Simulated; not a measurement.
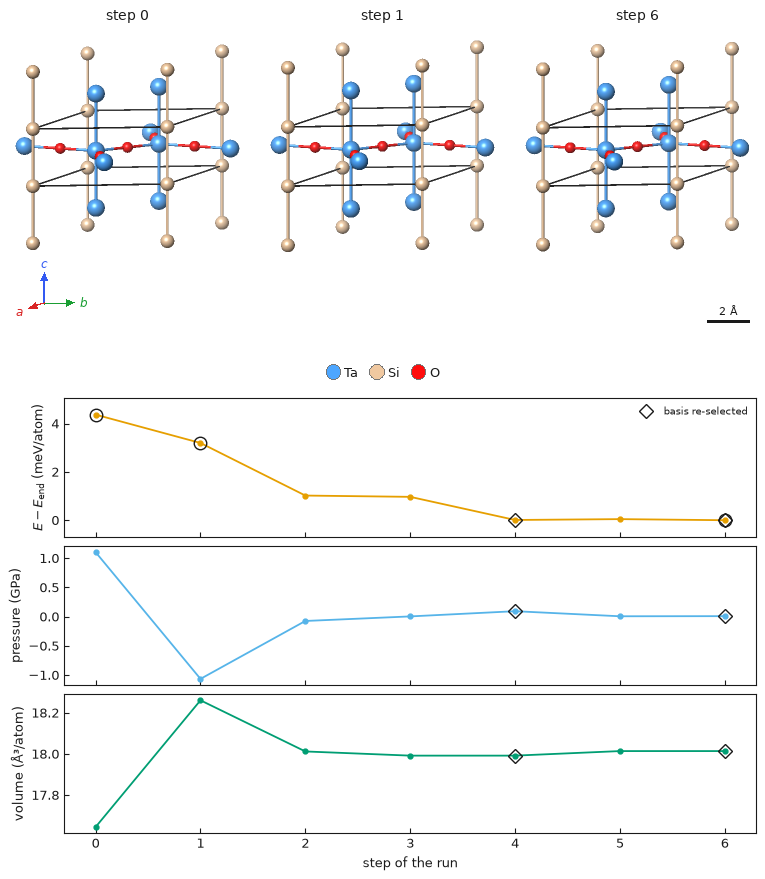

Frames of a relaxation of crystalline Ta$_{2}$SiO$_{3}$ (a generated structure, set up in P6/mmm), marked on the history of the run. The picture is a ball-and-stick view of the cell of the calculation, seen slightly off an axis.

Level of theory: DFT PBE, scalar-relativistic, plane waves, PAW. Set-up: plane-wave cutoff 420 eV; k-point mesh 6 × 6 × 14; occupations gaussian; smearing width 0.1 eV; collinear spin; cell and atoms relaxed; force threshold 0.01 eV/Å; at most 80 steps.

**What happens along the run?**

The energy falls by 4.4 meV per atom in 4 accepted moves (6 points after the start). All forces vanish by symmetry, so only the cell relaxes. Pressure: 1.10 GPa at the start and 0.01 GPa at the end. At 2 points the geometry stayed and the basis and grid were re-selected for the new cell (energy shift of 1.0 meV per atom at most each time). The atoms keep their places relative to the cell (all moves are under 0.005 Å). The drawn cell changes as follows: a = b 6.590 → 6.584 Å (−0.1 %), c 2.815 → 2.879 Å (+2.3 %); the volume changes by +2.1 %. Some distances before and after: Si–Si 2.815 → 2.879 Å, Ta–Ta 2.815 → 2.879 Å. The space group stays P6/mmm (No. 191). The program noted that the starting moments weren't kept. Cost: 2.2 min on 1 thread of AMD EPYC 7R43 64-Core Processor (Zen 3), on a shared host, peak memory 0.64 GiB. Energy changes below include the shifts from bases selected anew. From step 0 to 1: volume +3.5 %, energy −1.2 meV per atom. From step 1 to 6: volume −1.4 %, energy −3.2 meV per atom.

```json
{"step": "0", "E − E(0), meV/atom": "0.00", "pressure, GPa": "1.10", "volume, Å³/atom": "17.645", "note": ""}
{"step": "1", "E − E(0), meV/atom": "-1.17", "pressure, GPa": "-1.07", "volume, Å³/atom": "18.261", "note": ""}
{"step": "2", "E − E(0), meV/atom": "-3.35", "pressure, GPa": "-0.07", "volume, Å³/atom": "18.012", "note": ""}
{"step": "3", "E − E(0), meV/atom": "-3.40", "pressure, GPa": "0.00", "volume, Å³/atom": "17.992", "note": ""}
{"step": "4", "E − E(0), meV/atom": "-4.36", "pressure, GPa": "0.09", "volume, Å³/atom": "17.992", "note": "same geometry, new basis"}
{"step": "5", "E − E(0), meV/atom": "-4.32", "pressure, GPa": "0.01", "volume, Å³/atom": "18.014", "note": ""}
{"step": "6", "E − E(0), meV/atom": "-4.37", "pressure, GPa": "0.01", "volume, Å³/atom": "18.014", "note": "same geometry, new basis"}
```
